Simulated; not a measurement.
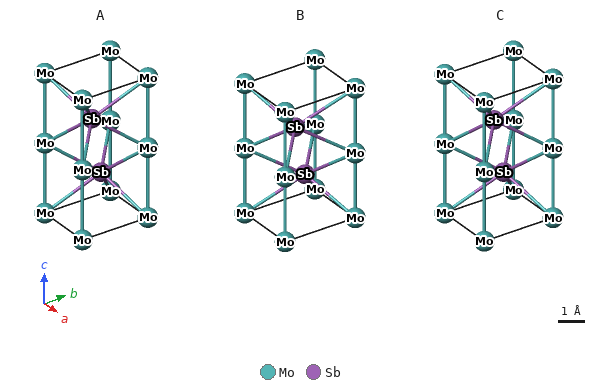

3 geometries from one relaxation of a crystal of SbMo (built on the NiAs type), in shuffled order. The picture is a ball-and-stick view of the cell of the calculation, seen slightly off an axis.

Method: DFT PBE, scalar-relativistic, plane waves, PAW. (plane-wave cutoff 420 eV; k-point mesh 10 × 10 × 6; occupations gaussian; smearing width 0.05 eV; no spin polarisation; cell and atoms relaxed; force threshold 0.01 eV/Å; at most 60 steps)

Order the frames from highest to lowest energy.

Answer. A, C, B. They are steps 0, 1, 6, at +0.367 eV per cell of the calculation, +0.176 eV per cell of the calculation relative to the last. No atom moves by more than 0.005 Å relative to the cell. The volume changes by +6.2 %, with a = b 4.069 → 4.358 Å (+7.1 %), c 5.672 → 5.253 Å (−7.4 %). Among the contacts that change: Mo–Mo 2.836 → 2.626 Å, Mo–Sb 2.744 → 2.838 Å. Among the angles between lasting bonds that change: Mo–Sb–Mo 62.2° → 55.1°, Mo–Sb–Mo 95.7° → 100.3°. The space group stays P6_3/mmc (No. 194). Over 5 accepted moves (6 points after the start) the energy falls by 0.367 eV per cell of the calculation. All forces vanish by symmetry, so only the cell relaxes. Pressure: 6.89 GPa at the start and 0.02 GPa at the end. At 1 point the geometry stayed and the basis and grid were re-selected for the new cell (energy shift of 1.8 meV per cell of the calculation at most each time). The run took 30 s on 2 threads of Arm Neoverse V2, on a shared host, peak memory 0.44 GiB.
